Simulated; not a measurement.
Run report: TaNH₃ClF₄, geometry relaxation (part 1 of 2)

TaNH₃ClF₄, computed with RKS B3LYP-D4/def2-SVP.

The input holds or restrains some coordinates. It belongs to a series of runs on one base structure; here: pulled along the bonds that form and break, towards end A. Figures and captions count atoms from 1; the log counts them from 0 in places.

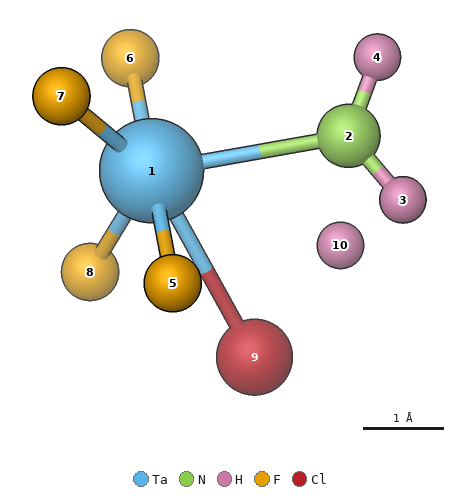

Figure 1. The starting structure (ball-and-stick view, seen on its broad side; atoms are numbered from 1 in the order of the input). Sticks mark near contacts. Bond lengths as drawn: Cl–Ta 2.77 Å, F–Ta 1.93 Å, H–N 1.06 Å and N–Ta 2.51 Å.

## Summary

| quantity | value |
| --- | --- |
| outcome | converged under the restraints of the input |
| total energy | −26477.0404 eV |
| mean-field energy | −26476.7165 eV |
| largest force (length of the vector) at the end, held atoms and coordinates included | 1.891 eV/Å |
| hardware | 4 threads of Intel Xeon (Granite Rapids), 12 GiB of memory available, shared host |
| wall time | 28 s (CPU time 1.7 min) |
| peak memory | 0.44 GiB |

## The input
```yaml
crystal:
  periodic: [false, false, false]
  atoms:
    - { symbol: Ta, position_ang: [0.0, 0.0, 0.0] }
    - { symbol: "N", position_ang: [2.51, 0.0, 0.0] }
    - { symbol: H, position_ang: [3.04, -0.5118, 0.762] }
    - { symbol: H, position_ang: [3.04, 0.5118, -0.762] }
    - { symbol: F, position_ang: [0.0, 0.0, 1.93] }
    - { symbol: F, position_ang: [0.0, 0.0, -1.93] }
    - { symbol: F, position_ang: [-0.965, 1.6714, 0.0] }
    - { symbol: F, position_ang: [-0.965, -1.6714, 0.0] }
    - { symbol: Cl, position_ang: [0.8734, -2.2249, 1.3999] }
    - { symbol: H, position_ang: [2.1754, -1.1755, 0.7396] }
basis:
  gaussian: { orbitals: def2-SVP }
hamiltonian:
  xc: b3lyp
  dispersion: d4
relax:
  f_tol: 0.15
  max_steps: 25
  restrain:
    - { distance: [0, 8], at: 3.67, k: 30.0 }
    - { distance: [9, 1], at: 2.26, k: 30.0 }
    - { distance: [0, 1], at: 2.16, k: 30.0 }
    - { distance: [9, 8], at: 1.37, k: 30.0 }
```

Launch command:
```bash
dft run input.yaml --threads 4 --pin off --max-ram 5120MiB --backend cpu --events-out ev --progress --plain --runs-dir out
```

## What the program printed
```
The last accepted step is kept in [file] (removed where the run ends without a failure and the disk answers)
Engine: dft, x86_64-unknown-linux-gnu
Functional definition: B3LYP
  parameter a0 = 0.2
  parameter ax = 0.72
  parameter ac = 0.81
  exchange = (1 - a0 - ax)*slater_x + ax*b88_x + a0*exact_x
  correlation = (1 - ac)*vwn_rpa_c + ac*lyp_c
1400 factors; integrals over basis functions are off by at most 3.1e-4 eV
mean field evaluation 1: about -26455.6116 eV, gradient 9.1e1 eV
mean field evaluation 2: about -26245.2040 eV, gradient 3.0e2 eV
mean field evaluation 4: about -26470.9898 eV, gradient 2.2e1 eV
mean field evaluation 8: about -26471.8035 eV, gradient 3.1e-1 eV
mean field evaluation 16: about -26471.8746 eV, gradient 6.5e-4 eV
mean field -26471.87458658 eV, -972.8234477759 hartree, gradient 5.5e-5 eV, S^2 0.000000; 0 other end points of the search recorded, 0 dependent functions left out
the calculation of the forces begins
reference -26471.87490301 eV, -972.8234594042 hartree; 38, 38 occupied and 97, 97 virtual orbitals, 1400 factors
relax step   1: F+E_penalty+E_count = -26472.21699335 eV  Δ(F+E_penalty+E_count) = +0.000e0 eV  max|allowed force component| = 4.212e0 eV/Å  E_restraint = 27.10434750 eV  max|allowed force component, restraints' pulls added| = 3.012e1 eV/Å  Δτ_max = 0.0000 Å  (32 SCF iters, accepted)
  distance Ta 0 - Cl 8 = 2.7700 Å
  distance H 9 - N 1 = 1.4286 Å
  distance Ta 0 - N 1 = 2.5100 Å
  distance H 9 - Cl 8 = 1.7979 Å
these checks for a lower state are left out or cut short: starts, cluster_reference, orbital_swaps, neighbouring_geometries, increment
1400 factors; integrals over basis functions are off by at most 3.6e-4 eV
mean field -26472.95619115 eV, -972.8631960107 hartree, gradient 1.0e-5 eV, S^2 0.000000; 0 other end points of the search recorded, 0 dependent functions left out
[... from here on the field's lines of each further geometry are left out, up to the last ...]
relax step   2: F+E_penalty+E_count = -26473.29606391 eV  Δ(F+E_penalty+E_count) = -1.079e0 eV  max|allowed force component| = 3.896e0 eV/Å  E_restraint = 13.16272751 eV  max|allowed force component, restraints' pulls added| = 2.152e1 eV/Å  Δτ_max = 0.1949 Å  (40 SCF iters, accepted)
relax step   3: F+E_penalty+E_count = -26474.11090262 eV  Δ(F+E_penalty+E_count) = -8.148e-1 eV  max|allowed force component| = 5.049e0 eV/Å  E_restraint = 4.94313060 eV  max|allowed force component, restraints' pulls added| = 1.160e1 eV/Å  Δτ_max = 0.1948 Å  (38 SCF iters, accepted)
relax step   4: F+E_penalty+E_count = -26475.22574737 eV  Δ(F+E_penalty+E_count) = -1.115e0 eV  max|allowed force component| = 4.336e0 eV/Å  E_restraint = 0.95161862 eV  max|allowed force component, restraints' pulls added| = 5.253e0 eV/Å  Δτ_max = 0.1949 Å  (39 SCF iters, accepted)
relax step   5: F+E_penalty+E_count = -26476.23580658 eV  Δ(F+E_penalty+E_count) = -1.010e0 eV  max|allowed force component| = 1.464e0 eV/Å  E_restraint = 0.08821055 eV  max|allowed force component, restraints' pulls added| = 1.551e0 eV/Å  Δτ_max = 0.1948 Å  (39 SCF iters, accepted)
relax step   6: F+E_penalty+E_count = -26476.64369949 eV  Δ(F+E_penalty+E_count) = -4.079e-1 eV  max|allowed force component| = 1.654e0 eV/Å  E_restraint = 0.07810937 eV  max|allowed force component, restraints' pulls added| = 1.091e0 eV/Å  Δτ_max = 0.1944 Å  (37 SCF iters, accepted)
relax step   7: F+E_penalty+E_count = -26476.83176059 eV  Δ(F+E_penalty+E_count) = -1.881e-1 eV  max|allowed force component| = 1.721e0 eV/Å  E_restraint = 0.09523974 eV  max|allowed force component, restraints' pulls added| = 1.344e0 eV/Å  Δτ_max = 0.1948 Å  (32 SCF iters, accepted)
relax step   8: F+E_penalty+E_count = -26476.92853252 eV  Δ(F+E_penalty+E_count) = -9.677e-2 eV  max|allowed force component| = 1.707e0 eV/Å  E_restraint = 0.09422741 eV  max|allowed force component, restraints' pulls added| = 9.776e-1 eV/Å  Δτ_max = 0.1209 Å  (31 SCF iters, accepted)
relax step   9: F+E_penalty+E_count = -26476.98670073 eV  Δ(F+E_penalty+E_count) = -5.817e-2 eV  max|allowed force component| = 1.845e0 eV/Å  E_restraint = 0.08078263 eV  max|allowed force component, restraints' pulls added| = 3.164e-1 eV/Å  Δτ_max = 0.1999 Å  (31 SCF iters, accepted)
relax step  10: F+E_penalty+E_count = -26477.00972513 eV  Δ(F+E_penalty+E_count) = -2.302e-2 eV  max|allowed force component| = 1.915e0 eV/Å  E_restraint = 0.07681979 eV  max|allowed force component, restraints' pulls added| = 1.158e-1 eV/Å  Δτ_max = 0.2000 Å  (32 SCF iters, accepted)
relax step  11: F+E_penalty+E_count = -26476.97261924 eV  Δ(F+E_penalty+E_count) = +3.711e-2 eV  max|allowed force component| = 1.855e0 eV/Å  E_restraint = 0.06428488 eV  max|allowed force component, restraints' pulls added| = 1.546e0 eV/Å  Δτ_max = 0.1951 Å  (31 SCF iters, rejected (line search))
relax step  12: F+E_penalty+E_count = -26477.00990639 eV  Δ(F+E_penalty+E_count) = -1.813e-4 eV  max|allowed force component| = 1.888e0 eV/Å  E_restraint = 0.07143906 eV  max|allowed force component, restraints' pulls added| = 4.325e-1 eV/Å  Δτ_max = 0.0938 Å  (31 SCF iters, accepted)
relax step  13: F+E_penalty+E_count = -26477.02564634 eV  Δ(F+E_penalty+E_count) = -1.574e-2 eV  max|allowed force component| = 1.906e0 eV/Å  E_restraint = 0.07388940 eV  max|allowed force component, restraints' pulls added| = 1.147e-1 eV/Å  Δτ_max = 0.1000 Å  (31 SCF iters, accepted)
relax step  14: F+E_penalty+E_count = -26477.02827621 eV  Δ(F+E_penalty+E_count) = -2.630e-3 eV  max|allowed force component| = 1.857e0 eV/Å  E_restraint = 0.07116729 eV  max|allowed force component, restraints' pulls added| = 4.598e-1 eV/Å  Δτ_max = 0.1447 Å  (31 SCF iters, accepted)
relax step  15: F+E_penalty+E_count = -26477.01907061 eV  Δ(F+E_penalty+E_count) = +9.206e-3 eV  max|allowed force component| = 1.933e0 eV/Å  E_restraint = 0.06711495 eV  max|allowed force component, restraints' pulls added| = 8.819e-1 eV/Å  Δτ_max = 0.1278 Å  (30 SCF iters, rejected (line search))
the calculation of the forces begins
reference -26476.71653391 eV, -973.0013860580 hartree; 38, 38 occupied and 97, 97 virtual orbitals, 1400 factors
relax step  16: F+E_penalty+E_count = -26477.04004075 eV  Δ(F+E_penalty+E_count) = -1.176e-2 eV  max|allowed force component| = 1.888e0 eV/Å  E_restraint = 0.07717736 eV  max|allowed force component, restraints' pulls added| = 4.909e-2 eV/Å  Δτ_max = 0.0639 Å  (31 SCF iters, accepted)
```

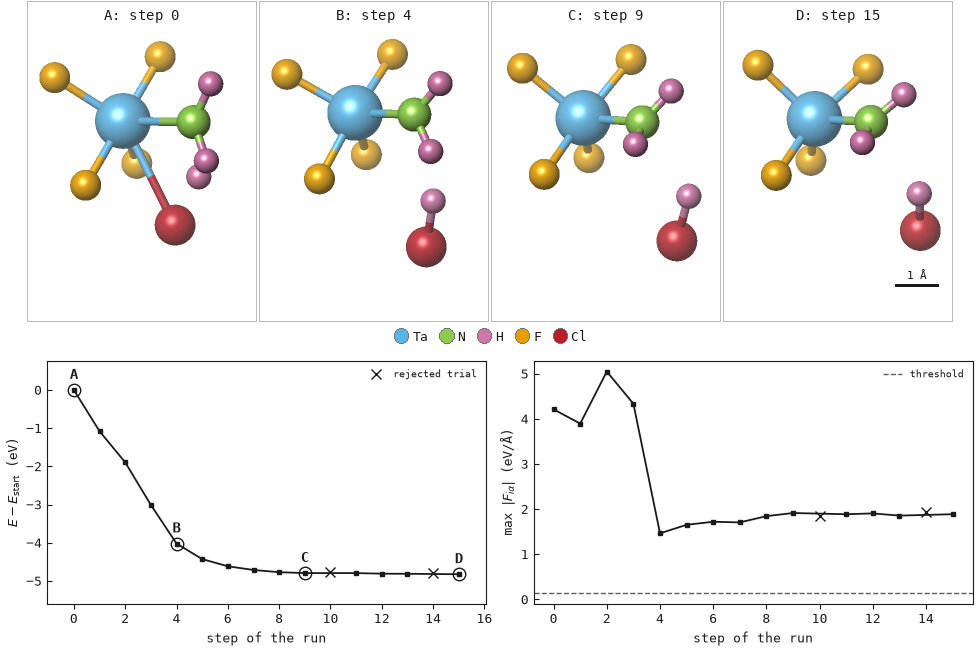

Figure 2. Frames of the restrained relaxation (ball-and-stick view, seen at a tilt) above the curves, on which the letters mark them (the first geometry is step 0 here and step 1 in the log).

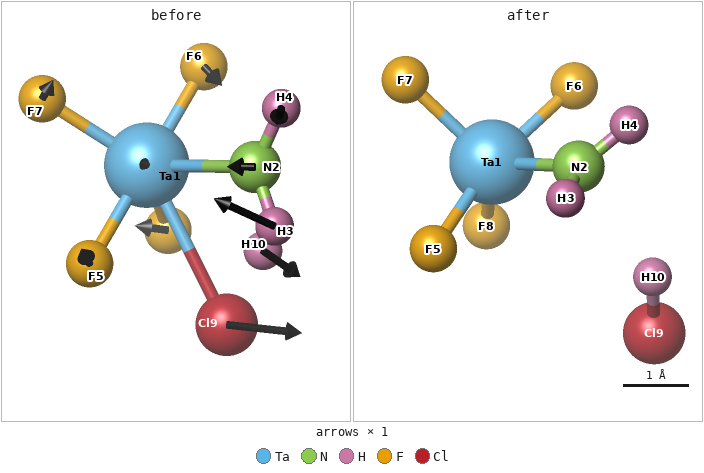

Figure 3. Before (left) and after (right) the restrained relaxation, at one scale (ball-and-stick view, seen at a tilt). The black arrows give the displacements, at true length. After 15 geometry steps the energy has fallen by 4.823 eV. The largest force component goes from 4.2 to 1.9 eV/Å. The line search rejected the trial steps at points 10, 14 (counted from 0) and went back. Cl9 moves most after the best rigid fit: 1.20 Å. Largest moves by element: Cl 1.20 Å, H 1.09 Å, F 0.55 Å, N 0.46 Å, Ta 0.17 Å. Among the contacts that change: Ta1–Cl9 2.770 → 3.672 Å, Cl9–H10 1.798 → 1.338 Å, Ta1–N2 2.510 → 2.096 Å, Ta1–F7 1.930 → 1.863 Å. New bonds form: Cl9–H10 (1.80 → 1.34 Å). Bonds break: Ta1–Cl9 (2.77 → 3.67 Å). Among the angles that change: F5–Ta1–F6 180.0° → 165.9°, N2–Ta1–F8 120.0° → 131.5°, H3–N2–H4 120.0° → 112.7°. (Atoms are counted from 1 in the order of the input.)

```
  distance Ta 0 - Cl 8 = 3.6716 Å
  distance H 9 - N 1 = 2.2541 Å
  distance Ta 0 - N 1 = 2.0961 Å
  distance H 9 - Cl 8 = 1.3379 Å
1400 factors; integrals over basis functions are off by at most 8.3e-4 eV
mean field -26476.71620671 eV, -973.0013740336 hartree, gradient 1.8e-5 eV, S^2 0.000000; 1 other end points of the search recorded, 0 dependent functions left out
the calculation of the forces begins
reference -26476.71653391 eV, -973.0013860580 hartree; 38, 38 occupied and 97, 97 virtual orbitals, 1400 factors
Total energy: -26477.04036795 eV, -973.0132867395 hartree
Atom 0 at     0.029426     0.154760     0.024265 Å, force     1.888135     0.064135     0.085871 eV/Å
Atom 1 at     2.121938     0.187022     0.143106 Å, force    -1.863326    -0.197874    -0.056697 eV/Å
Atom 2 at     2.620479     0.507365     0.970920 Å, force    -0.018773    -0.008237     0.000961 eV/Å
Atom 3 at     2.719571     0.135780    -0.679383 Å, force    -0.019912    -0.008174     0.000118 eV/Å
Atom 4 at     0.122473     0.466751     1.883632 Å, force     0.002805     0.002515    -0.004329 eV/Å
Atom 5 at     0.355382    -0.343902    -1.768338 Å, force    -0.003479    -0.000966     0.016385 eV/Å
Atom 6 at    -0.747968     1.796278    -0.388706 Å, force     0.003542    -0.010738    -0.001004 eV/Å
Atom 7 at    -1.204183    -1.237428     0.245696 Å, force    -0.000584     0.006035     0.001408 eV/Å
Atom 8 at     1.479550    -3.071890     1.007423 Å, force     0.568490     0.781095    -0.234576 eV/Å
Atom 9 at     2.212131    -1.995137     0.700886 Å, force    -0.556898    -0.627790     0.191864 eV/Å
Dipole moment:     0.505630     0.315123    -0.055362 e Å
```

## Trajectory as extended XYZ (Å, eV, eV/Å), 16 frames, from step=1 to step=16
```
10
Properties=species:S:1:pos:R:3:forces:R:3 step=1 energy=-26472.21699
Ta    0.0000    0.0000    0.0000    1.2752  -2.3296   1.4552
N     2.5100    0.0000    0.0000   -3.1904  -0.0263   0.6427
H     3.0400   -0.5118    0.7620    1.4702   2.5293  -0.4388
H     3.0400    0.5118   -0.7620   -0.2366  -1.5809   1.1006
F     0.0000    0.0000    1.9300   -0.8268   2.3855  -1.1639
F     0.0000    0.0000   -1.9300    0.3478   0.0995   1.3089
F    -0.9650    1.6714    0.0000    0.9546  -1.6936   0.0426
F    -0.9650   -1.6714    0.0000   -1.3415   3.0037  -1.6683
Cl    0.8734   -2.2249    1.3999    4.2117  -0.2815  -0.4207
H     2.1754   -1.1755    0.7396   -2.6641  -2.1061  -0.8583
```
